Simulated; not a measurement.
# Scatterers in a linear Tc chain, part 4 of 5

Which defect blocks the current most, and in which spin?

DFT PBE, plane waves, PAW; relaxation of a chain's period (the session's first sound run).

So far, absolute moment (μB): step 4 (relaxing the junction) 13.9; step 5 (transmission, other starting moments, k-mesh 1×1×5) 14.1. Also conductance of the junction (G₀): step 5 1.23.

## (7) Relaxing the junction

This step: DFT PBE, plane waves, PAW; relaxation of a junction in a chain, ends held.

System of this step: linear Tc chain, two Tc replaced by Hf, 2 periods apart. The cell holds 12 atoms: 10 Tc and 2 Hf. Cell: a = 7.500 Å, b = 7.500 Å, c = 27.031 Å, α = 90.0°, β = 90.0°, γ = 90.0°. Regions: held atoms, 8 atoms (8 Tc); free atoms, 4 atoms (2 Tc and 2 Hf). Vacuum lies along a and b. The structure's axis is c.

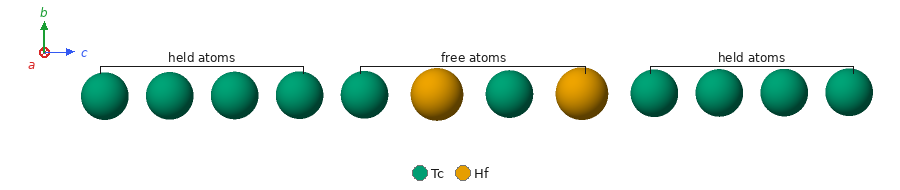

The cell of this step (technetium teal, hafnium orange).

4 atoms at the defect are free to relax, while 8 stay where the perfect chain has them, so that the ends still repeat as a lead.

input.yaml reads:

```yaml
crystal:
  lattice:
    - [7.5, 0.0, 0.0]
    - [0.0, 7.5, 0.0]
    - [0.0, 0.0, 27.0309557244]
  atoms:
    - { symbol: Tc, position: [0.5, 0.5, 0.0] }
    - { symbol: Tc, position: [0.5, 0.5, 0.080225785] }
    - { symbol: Tc, position: [0.5, 0.5, 0.16045157] }
    - { symbol: Tc, position: [0.5, 0.5, 0.240677355] }
    - { symbol: Tc, position: [0.5, 0.5, 0.32090314] }
    - { symbol: Hf, position: [0.5, 0.5, 0.41045157], spin: 1.0 }
    - { symbol: Tc, position: [0.5, 0.5, 0.5] }
    - { symbol: Hf, position: [0.5, 0.5, 0.58954843], spin: 1.0 }
    - { symbol: Tc, position: [0.5, 0.5, 0.67909686] }
    - { symbol: Tc, position: [0.5, 0.5, 0.759322645] }
    - { symbol: Tc, position: [0.5, 0.5, 0.83954843] }
    - { symbol: Tc, position: [0.5, 0.5, 0.919774215] }
magnetization:
  spin_polarized: true
kpoints:
  mp_grid: { grid: [1, 1, 3] }
scf:
  occupations: { method: fermi_dirac, width: 0.05 }
hamiltonian:
  xc: pbe
relax:
  constraints: [{ sites: [0, 1, 2, 3, 8, 9, 10, 11] }]
  f_tol: 0.03
  max_steps: 40
```

Started as:

```sh
> dft run input.yaml --threads 4 --pin off --max-ram 8192MiB --backend cpu --events-out ev --progress --plain --runs-dir out
```

Numbers of over 12 decimals in the logs are rounded to 6 here.

Log:

```text
Warning: crystal.symmetry: narrowed to the stabiliser of the relax constraints — unitary ops 16 → 8; lowered at sites 4, 8 (the operations that carried what is held of a site onto what its image site leaves free; the constrained walk keeps no symmetry that its constraints do not admit)
[...]
Crystal: 12 atoms, lattice volume = 1520.491 Å³
Basis set: ecut = 500 eV, 38691 PW (Γ), exchange–correlation on 120×120×400 points (8 copies of the dense FFT grid, shifted against one another)
Bands: 123, of which v1, the nominal top of the filled ones, is band 101 counted from 1 (100 counted from 0)
Symmetry: 8 space group operations
k-points: 2 of 3 (time reversal used)
[...]
Starting moments: Σ|m| = 2 μB on 2 of 12 sites
[...]
SCF iter   1: F=—  HF=-85390.890176 eV  |F-HF|=—  |Δ(HF+E_count)|=         —  Δρ=2.69e-2 (↑2.69e-2 ↓2.49e-2)  dr2=1.16e2  dr2_m=1.66e-1  M=0.903 μB ∫|m|=1.181 μB  β_m=0.30  ethr=3.10e-3  ⟨swp⟩=6.0  Hψ=1950  notcnv=0
[...]
SCF iter  21: F=-85374.268700 eV  HF=-85374.268703 eV  |F-HF|=3.03e-6  |Δ(HF+E_count)|=   1.35e-7  Δρ=7.16e-6 (↑7.16e-6 ↓6.24e-6)  dr2=3.86e-6  dr2_m=3.16e-7  M=0.767 μB ∫|m|=13.129 μB  ethr=4.36e-9  ⟨swp⟩=2.0  Hψ=1618  notcnv=0
SCF 1 converged in 21 iterations: F = -85374.268700 eV  dr2 = 3.86e-6
[...]
relax step   1: F+E_penalty+E_count = -85374.26870034 eV  Δ(F+E_penalty+E_count) = +0.000e0 eV  max|allowed force component| = 1.180e0 eV/Å  Δτ_max = 0.0000 Å  (21 SCF iters, dr2 threshold 2.25e-5 eV, accepted)
[...]
SCF iter  12: F=-85374.392968 eV  HF=-85374.392975 eV  |F-HF|=6.86e-6  |Δ(HF+E_count)|=   5.94e-6  Δρ=1.38e-5 (↑1.38e-5 ↓1.29e-5)  dr2=9.29e-6  dr2_m=1.22e-6  M=0.936 μB ∫|m|=13.420 μB  ethr=4.31e-8  ⟨swp⟩=2.2  Hψ=1802  notcnv=0
SCF 2 converged in 12 iterations: F = -85374.392968 eV  dr2 = 9.29e-6
relax step   2: F+E_penalty+E_count = -85374.39296817 eV  Δ(F+E_penalty+E_count) = -1.243e-1 eV  max|allowed force component| = 3.162e-1 eV/Å  Δτ_max = 0.1002 Å  (12 SCF iters, dr2 threshold 8.70e-5 eV, accepted)
SCF iter   1: F=—  HF=-85374.396017 eV  |F-HF|=—  |Δ(HF+E_count)|=         —  Δρ=1.07e-3 (↑1.07e-3 ↓1.01e-3)  dr2=2.60e-2  dr2_m=1.06e-2  M=0.987 μB ∫|m|=13.517 μB  β_m=0.65  ethr=1.35e-4  ⟨swp⟩=3.8  Hψ=935  notcnv=0  defer=1
[...]
SCF iter  14: F=-85374.404197 eV  HF=-85374.404197 eV  |F-HF|=4.76e-7  |Δ(HF+E_count)|=   1.24e-7  Δρ=4.27e-6 (↑3.80e-6 ↓4.27e-6)  dr2=6.24e-7  dr2_m=1.18e-7  M=1.028 μB ∫|m|=13.564 μB  ethr=3.09e-9  ⟨swp⟩=2.0  Hψ=1594  notcnv=0
SCF 3 converged in 14 iterations: F = -85374.404197 eV  dr2 = 6.24e-7
relax step   3: F+E_penalty+E_count = -85374.40419693 eV  Δ(F+E_penalty+E_count) = -1.123e-2 eV  max|allowed force component| = 2.826e-1 eV/Å  Δτ_max = 0.0331 Å  (14 SCF iters, dr2 threshold 6.25e-6 eV, accepted)
[... from here on, the SCF cycles and remarks between the steps are left out ...]
relax step   4: F+E_penalty+E_count = -85374.41671141 eV  Δ(F+E_penalty+E_count) = -1.251e-2 eV  max|allowed force component| = 3.743e-1 eV/Å  Δτ_max = 0.0626 Å  (14 SCF iters, dr2 threshold 5.74e-6 eV, accepted)
relax step   5: F+E_penalty+E_count = -85374.56212924 eV  Δ(F+E_penalty+E_count) = -1.454e-1 eV  max|allowed force component| = 1.023e0 eV/Å  Δτ_max = 0.1253 Å  (53 SCF iters, dr2 threshold 1.00e-4 eV, accepted)
relax step   6: F+E_penalty+E_count = -85374.66998317 eV  Δ(F+E_penalty+E_count) = -1.079e-1 eV  max|allowed force component| = 1.009e0 eV/Å  Δτ_max = 0.0906 Å  (9 SCF iters, dr2 threshold 1.00e-4 eV, accepted)
relax step   7: F+E_penalty+E_count = -85374.55529500 eV  Δ(F+E_penalty+E_count) = +1.147e-1 eV  max|allowed force component| = 3.044e0 eV/Å  Δτ_max = 0.1990 Å  (10 SCF iters, dr2 threshold 1.00e-4 eV, rejected (line search))
relax step   8: F+E_penalty+E_count = -85374.76774607 eV  Δ(F+E_penalty+E_count) = -9.776e-2 eV  max|allowed force component| = 6.424e-1 eV/Å  Δτ_max = 0.0995 Å  (17 SCF iters, accepted)
relax step   9: F+E_penalty+E_count = -85374.79104335 eV  Δ(F+E_penalty+E_count) = -2.330e-2 eV  max|allowed force component| = 2.570e-1 eV/Å  Δτ_max = 0.0974 Å  (8 SCF iters, dr2 threshold 1.00e-4 eV, accepted)
relax step  10: F+E_penalty+E_count = -85374.79438311 eV  Δ(F+E_penalty+E_count) = -3.340e-3 eV  max|allowed force component| = 3.564e-2 eV/Å  Δτ_max = 0.0245 Å  (7 SCF iters, dr2 threshold 1.06e-5 eV, accepted)
SCF iter   1: F=—  HF=-85374.794192 eV  |F-HF|=—  |Δ(HF+E_count)|=         —  Δρ=1.09e-4 (↑1.09e-4 ↓7.88e-5)  dr2=2.21e-4  dr2_m=7.20e-5  M=2.414 μB ∫|m|=14.659 μB  β_m=0.65  ethr=1.25e-6  ⟨swp⟩=2.0  Hψ=937  notcnv=0  defer=8
[...]
SCF iter   8: F=-85374.794438 eV  HF=-85374.794438 eV  |F-HF|=3.53e-8  |Δ(HF+E_count)|=   2.88e-8  Δρ=1.08e-6 (↑9.21e-7 ↓1.08e-6)  dr2=4.51e-8  dr2_m=1.07e-8  M=2.410 μB ∫|m|=14.655 μB  ethr=4.95e-11  ⟨swp⟩=2.0  Hψ=1762  notcnv=0
SCF 11 converged in 8 iterations: F = -85374.794438 eV  dr2 = 4.51e-8
relax step  11: F+E_penalty+E_count = -85374.79443846 eV  Δ(F+E_penalty+E_count) = -5.536e-5 eV  max|allowed force component| = 3.162e-3 eV/Å  Δτ_max = 0.0034 Å  (8 SCF iters, accepted)
NSCF: frozen V_eff on 2 k-points
the band table was solved once a step of the walk had ended and its energy, with any forces and stress, was formed, with the checks that follow a solve (2181 applications of the Hamiltonian). They found nothing against the state; the energy, forces and stress were not computed again (output.eigenvalues in the input reference)
[...]
SCF converged after 8 iterations
Magnetization: 2.4102 μB (102.2051 up, 99.7949 down)
Absolute magnetization: 14.6653 μB (∫|ρ↑−ρ↓|, with the PAW one-centre terms)
[...]
Per-site moments (μB) at R_I (Å): [(-1.067887, 0.894539), (0.337341, 0.894539), (0.580519, 0.894539), (-1.470449, 0.894539), (0.829064, 0.876308), (-0.126723, 0.876308), (0.736458, 0.869277), (-0.061450, 0.869277), (1.409396, 0.894539), (-0.325643, 0.894539), (-0.549452, 0.894539), (1.162548, 0.894539)]
Free energy (F): -85374.794438 eV
[...]
Internal energy: -85374.693010 eV  (E = F + TS)
E sigma→0 (E₀):  -85374.743724 eV
Entropy (-TS):   -0.101428 eV (-8.452 meV/atom)
Fermi energy:    -1.128368 eV
[...]
--- Forces (eV/Å), atoms counted from 1 ---
  atom   1  Tc    -0.00000000     0.00000000     0.03902606
  atom   2  Tc     0.00000000     0.00000000     0.33116174
  atom   3  Tc    -0.00000000     0.00000000     1.21104015
  atom   4  Tc     0.00000000     0.00000000    -1.71626862
  atom   5  Tc     0.00000000     0.00000000    -0.00246937
  atom   6  Hf    -0.00000000     0.00000000     0.00316153
  atom   7  Tc     0.00000000     0.00000000     0.00038194
  atom   8  Hf    -0.00000000     0.00000000     0.00281045
  atom   9  Tc     0.00000000     0.00000000     1.64174779
  atom  10  Tc    -0.00000000     0.00000000    -0.73272204
  atom  11  Tc     0.00000000     0.00000000    -1.23334788
  atom  12  Tc    -0.00000000     0.00000000     0.45549472
  max |Σ_I F_I| component: 1.65e-5 eV/Å
--- Band table (eV) ---
  k-point 0 ↑: bands = [... 97 lower, -1.5615, -1.5428, -1.3779, -1.3708, -1.2067, -0.8642, -0.7539, -0.7539, ... 18 higher]
  k-point 1 ↑: bands = [... 97 lower, -1.5638, -1.5444, -1.3763, -1.3695, -1.2872, -1.1161, -0.8843, -0.8843, ... 18 higher]
  k-point 0 ↓: bands = [... 97 lower, -1.3615, -1.2522, -1.2152, -0.9233, -0.8461, -0.7332, -0.7332, -0.7167, ... 18 higher]
  k-point 1 ↓: bands = [... 97 lower, -1.3764, -1.2602, -1.1946, -0.9943, -0.9177, -0.8739, -0.8739, -0.8401, ... 18 higher]
--- Relaxed structure (11 steps of the walk, 10 accepted, 0 SCFs on fresh bases) ---
  F+E_penalty+E_count = -85374.79443846 eV   max|allowed force component| = 3.162e-3 eV/Å
  atoms:
    - { symbol: Tc, position: [0.5, 0.5, 0.0] }
    - { symbol: Tc, position: [0.5, 0.5, 0.080226] }
    - { symbol: Tc, position: [0.5, 0.5, 0.160452] }
    - { symbol: Tc, position: [0.5, 0.5, 0.240677355] }
    - { symbol: Tc, position: [0.5, 0.5, 0.330274] }
    - { symbol: Hf, position: [0.5, 0.5, 0.408865] }
    - { symbol: Tc, position: [0.5, 0.5, 0.504642] }
    - { symbol: Hf, position: [0.5, 0.5, 0.582602] }
    - { symbol: Tc, position: [0.5, 0.5, 0.679097] }
    - { symbol: Tc, position: [0.5, 0.5, 0.759322645] }
    - { symbol: Tc, position: [0.5, 0.5, 0.83954843] }
    - { symbol: Tc, position: [0.5, 0.5, 0.919774] }
```

Wall time 12 min (4 threads of Arm Neoverse V2, shared host); peak memory 4.5 GiB.

The steps of the relaxation:

```
step  energy less that of the first step (eV)  largest force component (eV/Å)
   1                                   0.0000                          1.1800
   2                                  -0.1243                          0.3162
   3                                  -0.1355                          0.2826
   4                                  -0.1480                          0.3743
   5                                  -0.2934                          1.0233
   6                                  -0.4013                          1.0088
   7                                  -0.2866                          3.0442
   8                                  -0.4990                          0.6424
   9                                  -0.5223                          0.2570
  10                                  -0.5257                          0.0356
  11                                  -0.5257                          0.0032
```

Relaxation step 7 was tried and not accepted.

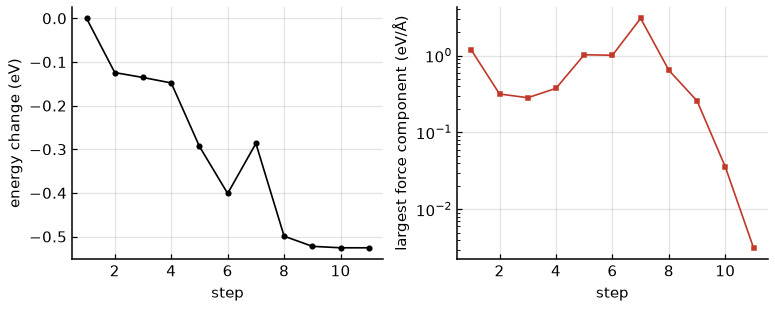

Energy and largest force along the relaxation.

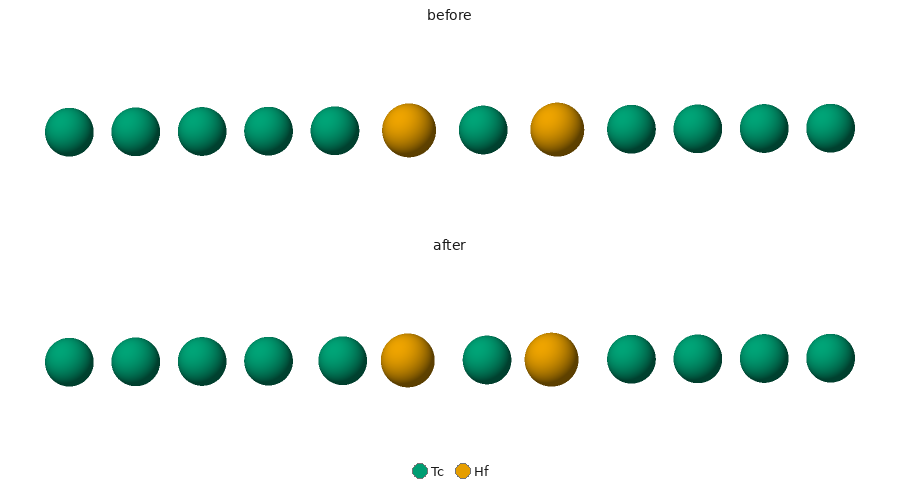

The structure before and after the relaxation, drawn at the same scale.

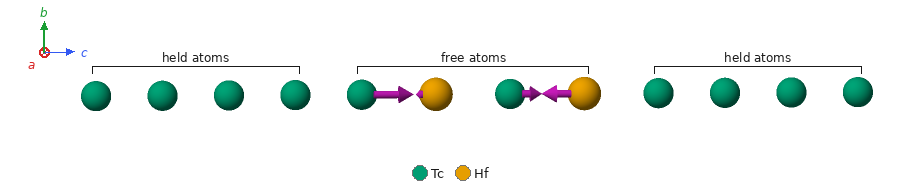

Displacements in the relaxation, exaggerated; the longest in the cell stands for 0.25 Å.

The atoms that moved most (Å):

```
atom     dx     dy      dz  length
 Tc5  0.000  0.000   0.253   0.253
 Hf8  0.000  0.000  -0.188   0.188
 Tc7  0.000  0.000   0.125   0.125
 Hf6  0.000  0.000  -0.043   0.043
```

Numbers from this step:

- energy at zero smearing: -85374.7437 eV
- total moment: 2.410 μB
- absolute moment: 14.67 μB

Site moment by atom:

```
atom  site moment (μB)
 Tc1             -1.07
 Tc2              0.34
 Tc3              0.58
 Tc4             -1.47
 Tc5              0.83
 Hf6             -0.13
 Tc7              0.74
 Hf8             -0.06
 Tc9              1.41
Tc10             -0.33
Tc11             -0.55
Tc12              1.16
```

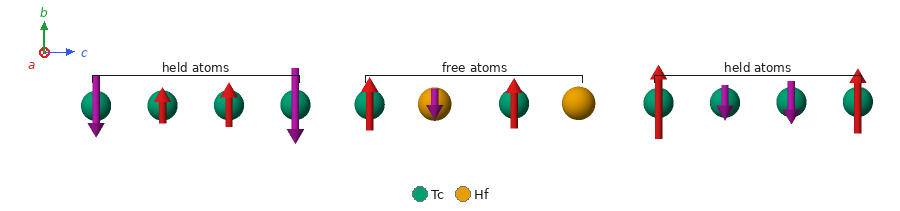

Site moment as arrows, the longest 1.47 μB. Up and down stand for the sign. Arrows give size and sign along the axis of quantisation, drawn up and down the page. Each arrow also spans its atom, so small moments look longer than they are. The two directions have two colours.

The largest force component on a free atom ends at 0.003 eV/Å, under the limit of 0.03. The first Hf ends nearest to Tc at 2.12 Å and Tc at 2.59 Å; its sphere holds -0.13 μB.

## (8) Transmission between the leads

This step: DFT PBE, plane waves, PAW; transmission of a junction in a chain.

The transmission is computed for this geometry in the same way.

input.yaml reads:

```yaml
crystal:
  lattice:
    - [7.5, 0.0, 0.0]
    - [0.0, 7.5, 0.0]
    - [0.0, 0.0, 27.0309557244]
  atoms:
    - { symbol: Tc, position: [0.5, 0.5, 0.0] }
    - { symbol: Tc, position: [0.5, 0.5, 0.080225785] }
    - { symbol: Tc, position: [0.5, 0.5, 0.16045157] }
    - { symbol: Tc, position: [0.5, 0.5, 0.240677355] }
    - { symbol: Tc, position: [0.5, 0.5, 0.3302742075], spin: 0.83 }
    - { symbol: Hf, position: [0.5, 0.5, 0.4088649642], spin: -0.13 }
    - { symbol: Tc, position: [0.5, 0.5, 0.5046416213], spin: 0.74 }
    - { symbol: Hf, position: [0.5, 0.5, 0.5826017775], spin: -0.06 }
    - { symbol: Tc, position: [0.5, 0.5, 0.67909686] }
    - { symbol: Tc, position: [0.5, 0.5, 0.759322645] }
    - { symbol: Tc, position: [0.5, 0.5, 0.83954843] }
    - { symbol: Tc, position: [0.5, 0.5, 0.919774215] }
magnetization:
  spin_polarized: true
kpoints:
  mp_grid: { grid: [1, 1, 5] }
scf:
  occupations: { method: fermi_dirac, width: 0.05 }
hamiltonian:
  xc: pbe
output:
  transmission:
    e_range: [-2, 2]
    de: 0.035
    kmesh: [1, 1]
    reduced_basis: true
    leads: [[11, 0]]
  dos: { projected: true, e_range: [-4, 3] }
  write_potential: true
  write_density: true
  volumetric_format: npy
```

Log:

```text
Engine: dft, aarch64-unknown-linux-gnu
Pseudopotentials: kind: paw
Pseudopotential: Tc, paw, valence charge 15, recommended cutoff 500 eV (normal), Tc.paw
Pseudopotential: Hf, paw, valence charge 26, recommended cutoff 420 eV (normal), Hf.paw
Functional definition: PBE
  parameter kappa = 0.804
  parameter beta = 0.066725
  exchange = pbe_x(kappa = kappa, mu = beta*pi^2/3)
  correlation = pbe_c(beta = beta)
Crystal: 12 atoms, lattice volume = 1520.491 Å³
Basis set: ecut = 500 eV, 38691 PW (Γ)
Bands: 123, of which v1, the nominal top of the filled ones, is band 101 counted from 1 (100 counted from 0)
Symmetry: 8 space group operations
Space group: P4mm (ITA 99), of the structure as read, at distance tolerance 1.1e-4 Å
Magnetic group: BNS 99.163 (UNI 823), of the structure as read, at distance tolerance 1.1e-4 Å
k-points: 3 of 5 (time reversal used)
Non-local potential: Tc, projectors of the file, l = 0: 3, l = 1: 3, l = 2: 2, l = 3: 2
Non-local potential: Hf, projectors of the file, l = 0: 3, l = 1: 2, l = 2: 2, l = 3: 3
PAW form: soft (Blöchl's): semilocal exchange-correlation on the pseudo side does not see the compensation charge
PAW one-centre angular grid: Tc, 590 points (default); XC on 64 Gauss nodes
PAW one-centre angular grid: Hf, 590 points (default); XC on 64 Gauss nodes
Initial density: superposition of atomic densities (neutral atoms: chi_scale 0, normalization atom)
Starting moments: Σ|m| = 1.76 μB on 4 of 12 sites
Initial wavefunctions: pseudopotential atomic-orbital guess
Functional: x = pbe(κ = 0.804, μ = 0.219515), c = pbe(β = 0.066725)
SCF iter   1: F=—  HF=-85384.071006 eV  |F-HF|=—  |Δ(HF+E_count)|=         —  Δρ=2.45e-2 (↑2.41e-2 ↓2.45e-2)  dr2=1.98e2  dr2_m=1.04e0  M=3.820 μB ∫|m|=4.292 μB  β_m=0.30  ethr=3.10e-3  ⟨swp⟩=6.3  Hψ=2667  notcnv=0  defer=4
Mixer restart at iter 1: flushing history
preconditioner: auto → LDOS  [metal: Δε(μ)=0.032 eV  Ē_g=5.537 eV  σ=0.050 eV  W_gap=0.16  n_scr=204 (ndim 8)  ℏωp=9.8 eV  f_vac=0.620  D(μ)=46.55/eV (n_scr^D=328)]
spin=Collinear: LDOS preconditioning applied to the charge; magnetization (m = ρ↑ − ρ↓) channel mixes plain (no charge-response kernel on spin).
SCF iter   2: F=—  HF=-85379.684072 eV  |F-HF|=—  |Δ(HF+E_count)|=    4.39e0  Δρ=1.83e-2 (↑1.77e-2 ↓1.83e-2)  dr2=1.01e2  dr2_m=7.53e-1  M=4.148 μB ∫|m|=4.846 μB  β_m=0.56  ethr=3.10e-3  ⟨swp⟩=3.0  Hψ=1508  notcnv=0  defer=10
SCF iter   3: F=—  HF=-85375.614265 eV  |F-HF|=—  |Δ(HF+E_count)|=         —  Δρ=1.28e-2 (↑1.26e-2 ↓1.28e-2)  dr2=4.89e1  dr2_m=7.32e-2  M=3.059 μB ∫|m|=5.730 μB  β_m=0.56  ethr=3.10e-3  ⟨swp⟩=4.0  Hψ=1844  notcnv=0  defer=16
[...]
SCF iter  28: F=-85374.793944 eV  HF=-85374.793944 eV  |F-HF|=3.03e-8  |Δ(HF+E_count)|=   1.43e-8  Δρ=7.81e-7 (↑5.42e-7 ↓7.81e-7)  dr2=3.53e-8  dr2_m=3.17e-9  M=2.273 μB ∫|m|=14.628 μB  ethr=1.65e-11  ⟨swp⟩=12.3  Hψ=2799  notcnv=0
SCF 1 converged in 28 iterations: F = -85374.793944 eV  dr2 = 3.53e-8
[...]
WARN: The output density's exchange-correlation potential varies sharply where the density is thin. Do not read a vacuum level from v_tot or v_xc, or from such a field of the output density. On a cell that repeats whose density bears no net charge and no dipole along the vacuum's axis use v_es (v_loc + v_h of the components); under efield.dipole_correction with no amplitude use v_es + v_field, which holds any externa [...]
SCF converged after 28 iterations
Magnetization: 2.2731 μB (102.1366 up, 99.8634 down)
Absolute magnetization: 14.6377 μB (∫|ρ↑−ρ↓|, with the PAW one-centre terms)
Spin contamination: 4.3874 ħ² per cell (⟨S²⟩ above its minimum at these occupations)
Per-site moments (μB) at R_I (Å): [(-1.071465, 0.894539), (0.342366, 0.894539), (0.570709, 0.894539), (-1.467762, 0.894539), (0.820514, 0.876308), (-0.127852, 0.876308), (0.730720, 0.869277), (-0.062871, 0.869277), (1.410688, 0.894539), (-0.321508, 0.894539), (-0.550050, 0.894539), (1.165608, 0.894539)]
Free energy (F): -85374.793944 eV
Harris-Foulkes:  -85374.793944 eV  (|F-HF|=3.03e-8)
Internal energy: -85374.694233 eV  (E = F + TS)
E sigma→0 (E₀):  -85374.744088 eV
Entropy (-TS):   -0.099710 eV (-8.309 meV/atom)
Fermi energy:    -1.117008 eV
--- Per-component energies (eV) ---
  E_band       = -4985.381312
  E_kinetic    = 7141.535061
  E_local      = -65832.544467  (includes V_loc(G=0)·N_el)
  E_nonlocal   = 383.282728
  E_hartree    = 27564.955329
  E_xc         = -2967.127702
  E_vxc        = -3441.610159  (∫ρ·V_xc dr)
  E_paw        = -46644.641713  (= ΣΔE_a)
  E_vpaw       = 1634.047944  (= ΣTr[D̂ρ^β])
  E_aug_tail   = -0.000287  (compensation charges beyond the density's cutoff)
  E_ewald      = -5020.153183
  E_smearing   = -0.099710  (= −TS)
  E_closure    = 0.000000  (closes the sum)
  Σ components = -85374.793944   (vs F -85374.793944, Δ=0.00e0)
--- Band table (eV; the first three rows and the last of 6) ---
  k-point 0 ↑: bands = [... 97 lower, -1.5544, -1.5352, -1.3730, -1.3656, -1.2021, -0.8565, -0.7462, -0.7462, ... 18 higher]
  k-point 1 ↑: bands = [... 97 lower, -1.5555, -1.5360, -1.3722, -1.3650, -1.1860, -1.0449, -0.8102, -0.8102, ... 18 higher]
  k-point 2 ↑: bands = [... 97 lower, -1.5573, -1.5372, -1.3710, -1.3640, -1.3626, -1.1040, -0.9013, -0.9013, ... 18 higher]
  k-point 2 ↓: bands = [... 97 lower, -1.3782, -1.2635, -1.2239, -1.0089, -0.9210, -0.9000, -0.9000, -0.8384, ... 18 higher]
Error: transmission: no period of the lead [11, 0] can be cut out: its layers do not repeat over as many steps as clear the projector spheres, an atom at its sites or at a plane toward a junction has no like one a step on, or the cell holds no second period. Name sites farther from the lead's end, or add layers. The run can end with other places, moments or Hubbard potentials than the input shows: name the leads of that state
```

Elapsed: 3.1 min, on 4 threads; peak memory 5.2 GiB.

The run ended with an error after its SCF cycle had converged; no result of it is taken.

The program's message: “Error: transmission: no period of the lead [11, 0] can be cut out: its layers do not repeat over as many steps as clear the projector spheres, an atom at its sites or at a plane toward a junction has …”

(Continued in part 5 of 5.)

[Logs are printed without paths, hosts, clocks, repeated set-up lines and the standing remarks that a program may print on its own settings, such as how far it seeks lower states.]

[Hosts, paths, dates, database ids (printed as entryN), source tags and the programs' standing remarks are cut or masked in the printed files.]
